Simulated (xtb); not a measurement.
# Frequency calculation of C2H5GaS2

The run: frequency calculation of C2H5GaS2. Method and program: GFN2-xTB (xtb 6.7.1).

The geometry was optimised with GFN2-xTB.

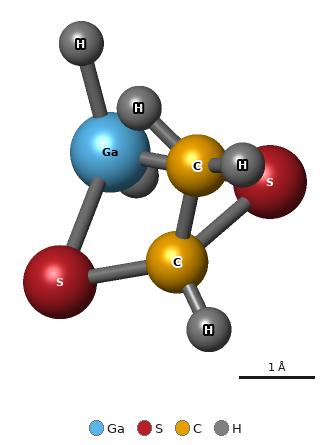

The structure (ball-and-stick view, seen at an oblique angle). Sticks mark near contacts.

### Input (input.xyz)
```
10

Ga    -0.36177     0.48134    -1.66738
S     -0.14623    -1.65335    -0.88762
C      0.60511    -0.86918     0.53267
C     -0.17694     0.07187     1.35414
S      1.08754     0.90379     0.36338
H     -1.66564     1.26690    -1.30608
H      0.49483     0.89443    -2.89232
H      1.35816    -1.47721     1.01997
H      0.01477     0.11858     2.41893
H     -1.20984     0.26281     1.06431
```

### File detailed.inp
```
$hess
   step=0.1
$end
```

Run on 1 thread of Intel Xeon @ 2.70GHz, 189 GiB of memory available, shared host.

Launched with:
```bash
xtb input.xyz --hess -u 0 --gfn 2 -I detailed.inp -P 1 | tee input.out
```

### Output
```
* xtb version 6.7.1
   ID    Z sym.   atoms
    1   31 Ga     1
    2   16 S      2, 5
    3    6 C      3, 4
    4    1 H      6-10

           -------------------------------------------------
          |                Calculation Setup                |
           -------------------------------------------------

          program call               : xtb input.xyz --hess -u 0 --gfn 2 -I detailed.inp -P 1
          coordinate file            : input.xyz
          omp threads                :                     1

           -------------------------------------------------
          |                 G F N 2 - x T B                 |
           -------------------------------------------------

      * Hamiltonian:
        H0-scaling (s, p, d)           1.850000    2.230000    2.230000
        zeta-weighting                 0.500000
      * Dispersion:
        s8                             2.700000
        a1                             0.520000
        a2                             5.000000
        s9                             5.000000
      * Repulsion:
        kExp                           1.500000    1.000000
        rExp                           1.000000
      * Coulomb:
        alpha                          2.000000
        third order                    shell-resolved
        anisotropic                    true
        a3                             3.000000
        a5                             4.000000
        cn-shift                       1.200000
        cn-exp                         4.000000
        max-rad                        5.000000

          ...................................................
          :                      SETUP                      :
          :.................................................:
          :  # basis functions                  43          :
          :  # atomic orbitals                  40          :
          :  # shells                           18          :
          :  # electrons                        28          :
          :  max. iterations                   250          :
          :  Hamiltonian                  GFN2-xTB          :
          :  restarted?                      false          :
          :  GBSA solvation                  false          :
          :  PC potential                    false          :
          :  electronic temp.          300.0000000     K    :
          :  accuracy                    1.0000000          :
          :  -> integral cutoff          0.2500000E+02      :
          :  -> integral neglect         0.1000000E-07      :
          :  -> SCF convergence          0.1000000E-05 Eh   :
          :  -> wf. convergence          0.1000000E-03 e    :
          :  Broyden damping             0.4000000          :
          :  net charge                          0          :
          :  unpaired electrons                  0          :
          ...................................................

 iter      E             dE          RMSdq      gap      omega  full diag
   1    -14.5183256 -0.145183E+02  0.969E+00    4.22       0.0  T
   2    -14.6062659 -0.879403E-01  0.735E+00    2.98       1.0  T
   3    -14.6103779 -0.411207E-02  0.373E+00    3.11       1.0  T
   4    -14.6212218 -0.108439E-01  0.136E+00    2.75       1.0  T
   5    -14.6231961 -0.197426E-02  0.482E-01    2.84       1.0  T
   6    -14.6235094 -0.313319E-03  0.224E-01    2.86       1.0  T
   7    -14.6235852 -0.757811E-04  0.908E-02    2.87       1.0  T
   8    -14.6235907 -0.556419E-05  0.151E-02    2.87       2.1  T
   9    -14.6235908 -0.738504E-07  0.645E-03    2.87       4.9  T
  10    -14.6235908 -0.350016E-07  0.334E-03    2.87       9.5  T
  11    -14.6235908 -0.740764E-08  0.618E-04    2.87      51.2  T
  12    -14.6235908 -0.144730E-09  0.194E-04    2.87     163.0  T

   *** convergence criteria satisfied after 12 iterations ***

         #    Occupation            Energy/Eh            Energy/eV
      -------------------------------------------------------------
         1        2.0000           -0.7707438             -20.9730
       ...           ...                  ...                  ...
         8        2.0000           -0.5177833             -14.0896
         9        2.0000           -0.5014379             -13.6448
        10        2.0000           -0.4875778             -13.2677
        11        2.0000           -0.4352720             -11.8444
        12        2.0000           -0.4313288             -11.7371
        13        2.0000           -0.4148447             -11.2885
        14        2.0000           -0.3927513             -10.6873 (HOMO)
        15                         -0.2873578              -7.8194 (LUMO)
        16                         -0.2406736              -6.5491
        17                         -0.2037104              -5.5432
        18                         -0.1830524              -4.9811
        19                         -0.1295247              -3.5245
       ...                                ...                  ...
        40                          1.2966268              35.2830
      -------------------------------------------------------------
                  HL-Gap            0.1053935 Eh            2.8679 eV
             Fermi-level           -0.3400546 Eh           -9.2534 eV

 SCC (total)                   0 d,  0 h,  0 min,  0.009 sec
 SCC setup                      ...        0 min,  0.000 sec (  0.953%)
 Dispersion                     ...        0 min,  0.000 sec (  0.446%)
 classical contributions        ...        0 min,  0.000 sec (  0.163%)
 integral evaluation            ...        0 min,  0.002 sec ( 17.882%)
 iterations                     ...        0 min,  0.004 sec ( 49.107%)
 molecular gradient             ...        0 min,  0.003 sec ( 30.222%)
 printout                       ...        0 min,  0.000 sec (  1.131%)

         :::::::::::::::::::::::::::::::::::::::::::::::::::::
         ::                     SUMMARY                     ::
         :::::::::::::::::::::::::::::::::::::::::::::::::::::
         :: total energy             -14.517522525843 Eh    ::
         :: gradient norm              0.000034340877 Eh/a0 ::
         :: HOMO-LUMO gap              2.867903522292 eV    ::
         ::.................................................::
         :: SCC energy               -14.623584457186 Eh    ::
         :: -> isotropic ES            0.021130629789 Eh    ::
         :: -> anisotropic ES          0.002083658106 Eh    ::
         :: -> anisotropic XC          0.008270045921 Eh    ::
         :: -> dispersion             -0.008943636371 Eh    ::
         :: repulsion energy           0.106061931343 Eh    ::
         :: add. restraining           0.000000000000 Eh    ::
         :: total charge              -0.000000000000 e     ::
         :::::::::::::::::::::::::::::::::::::::::::::::::::::

           -------------------------------------------------
          |                Numerical Hessian                |
           -------------------------------------------------
step length          :   0.10000
SCC accuracy         :   0.30000
Hessian scale factor :   1.00000
frozen atoms in %    :   0.00000    0
RMS gradient         :   0.00003
estimated CPU  time      0.01 min

writing file <hessian>.

 projected vibrational frequencies (cm⁻¹)
eigval :       -0.00    -0.00    -0.00     0.00     0.00     0.00
eigval :      117.56   170.33   246.90   323.89   344.23   372.69
eigval :      382.67   476.87   581.02   643.22   667.95   716.48
eigval :      888.64   909.12  1011.35  1025.85  1149.40  1212.59
eigval :     1396.28  1628.47  1704.60  2978.54  3033.33  3079.03
           -------------------------------------------------
          |                Property Printout                |
           -------------------------------------------------

    * Orbital Energies and Occupations

         #    Occupation            Energy/Eh            Energy/eV
      -------------------------------------------------------------
         1        2.0000           -0.7707429             -20.9730
         2        2.0000           -0.7258878             -19.7524
         3        2.0000           -0.6729127             -18.3109
         4        2.0000           -0.6240448             -16.9811
         5        2.0000           -0.5867750             -15.9670
         6        2.0000           -0.5647549             -15.3678
         7        2.0000           -0.5574154             -15.1680
         8        2.0000           -0.5177822             -14.0896
         9        2.0000           -0.5014372             -13.6448
        10        2.0000           -0.4875768             -13.2676
        11        2.0000           -0.4352722             -11.8444
        12        2.0000           -0.4313283             -11.7370
        13        2.0000           -0.4148443             -11.2885
        14        2.0000           -0.3927511             -10.6873 (HOMO)
        15                         -0.2873568              -7.8194 (LUMO)
        16                         -0.2406728              -6.5490
        17                         -0.2037098              -5.5432
        18                         -0.1830520              -4.9811
        19                         -0.1295241              -3.5245
        20                         -0.1137180              -3.0944
        21                         -0.0643784              -1.7518
        22                         -0.0579353              -1.5765
        23                         -0.0520481              -1.4163
        24                         -0.0423997              -1.1538
        25                         -0.0260380              -0.7085
       ...                                ...                  ...
        40                          1.2966269              35.2830
      -------------------------------------------------------------
                  HL-Gap            0.1053942 Eh            2.8679 eV
             Fermi-level           -0.3400539 Eh           -9.2533 eV

     #   Z          covCN         q      C6AA      α(0)
     1  31 Ga       3.558     0.120   215.702    32.936
     2  16 S        1.912    -0.255   152.021    20.752
     3   6 C        3.956     0.086    19.095     6.209
     4   6 C        3.823    -0.013    20.794     6.489
     5  16 S        2.775    -0.069   143.914    20.191
     6   1 H        0.902    -0.075     4.777     3.420
     7   1 H        0.905    -0.051     4.130     3.179
     8   1 H        0.925     0.074     2.041     2.234
     9   1 H        0.925     0.083     1.946     2.182
    10   1 H        0.925     0.101     1.774     2.083

 Mol. C6AA /au·bohr⁶  :       3112.994006
 Mol. C8AA /au·bohr⁸  :     159204.673842
 Mol. α(0) /au        :         99.674565

Wiberg/Mayer (AO) data.
largest (>0.10) Wiberg bond orders for each atom

 ---------------------------------------------------------------------------
     #   Z sym  total        # sym  WBO       # sym  WBO       # sym  WBO
 ---------------------------------------------------------------------------
     1  31 Ga   3.030 --     2 S    0.904     7 H    0.787     6 H    0.784
                             5 S    0.419
     2  16 S    2.206 --     3 C    1.023     1 Ga   0.904
     3   6 C    3.940 --     4 C    1.031     2 S    1.023     8 H    0.963
                             5 S    0.868
     4   6 C    3.942 --     3 C    1.031     9 H    0.966    10 H    0.939
                             5 S    0.924
     5  16 S    2.386 --     4 C    0.924     3 C    0.868     1 Ga   0.419
     6   1 H    0.994 --     1 Ga   0.784     7 H    0.103
     7   1 H    0.997 --     1 Ga   0.787     6 H    0.103
     8   1 H    0.995 --     3 C    0.963
     9   1 H    0.992 --     4 C    0.966
    10   1 H    0.990 --     4 C    0.939
 ---------------------------------------------------------------------------

Topologies differ in total number of bonds
Writing topology from bond orders to xtbtopo.mol

molecular dipole:
                 x           y           z       tot (Debye)
 q only:        0.100       0.241       1.249
Molecule has no symmetry elements
It seems to be the C1 point group
   full:        0.090       0.307       1.255       3.293
molecular quadrupole (traceless):
                xx          xy          yy          xz          yz          zz
 q only:        0.815      -1.284      -2.810      -0.388      -1.802       1.995
  q+dip:        2.274      -3.395      -5.648      -1.687      -2.079       3.374
   full:        1.164      -1.896      -5.269       0.958      -1.636       4.106

           -------------------------------------------------
          |               Frequency Printout                |
           -------------------------------------------------
 projected vibrational frequencies (cm⁻¹)
eigval :       -0.00    -0.00    -0.00     0.00     0.00     0.00
eigval :      117.56   170.33   246.90   323.89   344.23   372.69
eigval :      382.67   476.87   581.02   643.22   667.95   716.48
eigval :      888.64   909.12  1011.35  1025.85  1149.40  1212.59
eigval :     1396.28  1628.47  1704.60  2978.54  3033.33  3079.03
 reduced masses (amu)
   1: 36.94   2: 54.64   3: 43.95   4: 39.20   5: 35.34   6: 24.70   7: 21.32   8: 46.61
   9: 36.63  10: 17.83  11:  6.38  12: 20.55  13: 13.26  14:  3.97  15: 16.19  16: 13.35
  17:  5.17  18: 15.59  19:  2.57  20:  2.95  21:  3.00  22:  3.18  23:  5.92  24:  7.53
  25:  2.78  26:  1.72  27:  2.09  28:  1.71  29:  1.81  30:  1.87
 IR intensities (km·mol⁻¹)
   1:  0.73   2:  0.15   3:  0.02   4:  1.27   5:  0.49   6:  0.65   7:  2.47   8: 17.58
   9: 17.67  10: 10.89  11: 61.05  12: 32.53  13: 25.82  14:182.03  15: 98.91  16: 83.49
  17:350.62  18: 33.41  19:  1.82  20: 13.30  21:  2.89  22:  2.69  23:  8.41  24: 27.00
  25: 17.29  26:297.26  27:400.88  28:  1.67  29:  0.96  30:  0.27
 Raman intensities (Ä⁴*amu⁻¹)
   1:  0.00   2:  0.00   3:  0.00   4:  0.00   5:  0.00   6:  0.00   7:  0.00   8:  0.00
   9:  0.00  10:  0.00  11:  0.00  12:  0.00  13:  0.00  14:  0.00  15:  0.00  16:  0.00
  17:  0.00  18:  0.00  19:  0.00  20:  0.00  21:  0.00  22:  0.00  23:  0.00  24:  0.00
  25:  0.00  26:  0.00  27:  0.00  28:  0.00  29:  0.00  30:  0.00
 output can be read by thermo (or use thermo option).
 writing <g98.out> molden fake output.
 recommended (thermochemical) frequency scaling factor: 1.0
           -------------------------------------------------
          |             Thermodynamic Functions             |
           -------------------------------------------------

c1  symmetry found (for desy threshold:  0.10E+00) used in thermo

          ...................................................
          :                      SETUP                      :
          :.................................................:
          :  # frequencies                          24      :
          :  # imaginary freq.                       0      :
          :  linear?                             false      :
          :  only rotor calc.                    false      :
          :  symmetry                               c1      :
          :  rotational number                       1      :
          :  scaling factor                  1.0000000      :
          :  rotor cutoff                   50.0000000 cm⁻¹ :
          :  imag. cutoff                  -20.0000000 cm⁻¹ :
          :.................................................:

    mode    ω/cm⁻¹     T·S(HO)/kcal·mol⁻¹    T·S(FR)/kcal·mol⁻¹   T·S(vib)
   ------------------------------------------------------------------------
       1    117.56    -0.93621 ( 96.83%)    -0.80312 (  3.17%)    -0.93200
       2    170.33    -0.72505 ( 99.26%)    -0.69333 (  0.74%)    -0.72482
       3    246.90    -0.52254 ( 99.83%)    -0.58339 (  0.17%)    -0.52264
   ------------------------------------------------------------------------

   temp. (K)  partition function   enthalpy   heat capacity  entropy
                                   cal/mol     cal/K/mol   cal/K/mol   J/K/mol
 298.15  VIB   18.4                 2655.770     19.145     14.683
         ROT  0.305E+06              888.752      2.981     28.073
         INT  0.561E+07             3544.522     22.126     42.756
         TR   0.201E+28             1481.254      4.968     41.154
         TOT                        5025.7761    27.0944    83.9099   351.0790

       T/K    H(0)-H(T)+PV         H(T)/Eh          T*S/Eh         G(T)/Eh
   ------------------------------------------------------------------------
    298.15    0.800908E-02    0.651023E-01    0.398683E-01    0.252340E-01
   ------------------------------------------------------------------------

         :::::::::::::::::::::::::::::::::::::::::::::::::::::
         ::                  THERMODYNAMIC                  ::
         :::::::::::::::::::::::::::::::::::::::::::::::::::::
         :: total free energy         -14.492288558119 Eh   ::
         ::.................................................::
         :: total energy              -14.517522525877 Eh   ::
         :: zero point energy           0.057093179450 Eh   ::
         :: G(RRHO) w/o ZPVE           -0.031859211692 Eh   ::
         :: G(RRHO) contrib.            0.025233967758 Eh   ::
         :::::::::::::::::::::::::::::::::::::::::::::::::::::

           -------------------------------------------------
          | TOTAL ENERGY              -14.517522525877 Eh   |
          | TOTAL ENTHALPY            -14.452420262474 Eh   |
          | TOTAL FREE ENERGY         -14.492288558119 Eh   |
          | GRADIENT NORM               0.000034710422 Eh/α |
          | HOMO-LUMO GAP               2.867923195309 eV   |
           -------------------------------------------------

------------------------------------------------------------------------
------------------------------------------------------------------------
 total:
 *  cpu-time:     0 d,  0 h,  0 min,  0.495 sec
 * ratio c/w:     0.999 speedup
 SCF:
 *  cpu-time:     0 d,  0 h,  0 min,  0.009 sec
 * ratio c/w:     1.000 speedup
 analytical hessian:
 *  cpu-time:     0 d,  0 h,  0 min,  0.473 sec
 * ratio c/w:     0.999 speedup
```

### File vibspectrum
```
$vibrational spectrum
#  mode     symmetry     wave number   IR intensity    selection rules
#                         cm**(-1)      (km*mol⁻¹)        IR
     1                      -0.00         0.00000          -
     2                      -0.00         0.00000          -
     3                      -0.00         0.00000          -
     4                       0.00         0.00000          -
     5                       0.00         0.00000          -
     6                       0.00         0.00000          -
     7        a            117.56         2.47012         YES
     8        a            170.33        17.57929         YES
     9        a            246.90        17.66552         YES
    10        a            323.89        10.88993         YES
    11        a            344.23        61.05138         YES
    12        a            372.69        32.52686         YES
    13        a            382.67        25.81780         YES
    14        a            476.87       182.02755         YES
    15        a            581.02        98.90834         YES
    16        a            643.22        83.49428         YES
    17        a            667.95       350.62297         YES
    18        a            716.48        33.41329         YES
    19        a            888.64         1.82008         YES
    20        a            909.12        13.30400         YES
    21        a           1011.35         2.88756         YES
    22        a           1025.85         2.69456         YES
    23        a           1149.40         8.41137         YES
    24        a           1212.59        27.00417         YES
    25        a           1396.28        17.29177         YES
    26        a           1628.47       297.25608         YES
    27        a           1704.60       400.87752         YES
    28        a           2978.54         1.66622         YES
    29        a           3033.33         0.95822         YES
    30        a           3079.03         0.26517         YES
$end
```

### Standard error
```
normal termination of xtb
```

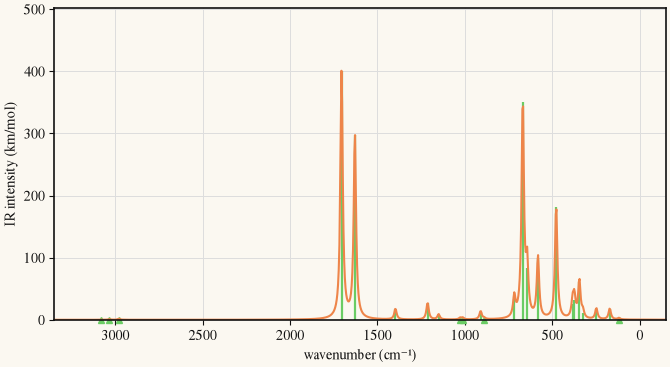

Harmonic infrared spectrum, unscaled: sticks (degenerate modes added up, dark ones marked on the axis) with a Lorentzian envelope of 16 cm⁻¹ full width, scaled to the tallest stick. 24 modes from 118 to 3079 cm⁻¹, none imaginary. The strongest line is at 1705 cm⁻¹ (401 km/mol).

### Summary

- outcome: converged
- electrons treated: 28
- total energy: −14.517523 hartree
- dispersion energy: −0.008944 hartree
- basis functions: 43
- HOMO: −10.69 eV
- LUMO: −7.82 eV
- zero-point energy: 0.057093 hartree
- dipole moment: 3.29 D
- wavenumbers, lowest and highest: 118 and 3079 cm⁻¹
- wall time: 0.52 s
- peak memory: 0.071 GiB

### Remarks

Settings noted for this run: method = gfn2-xtb; task = frequencies; x = {"hess_step": 0.1}; geo = {"prev": "A"}. These settings are looser than, or depart from, a standard set-up, so the numbers are not reference values for this system.
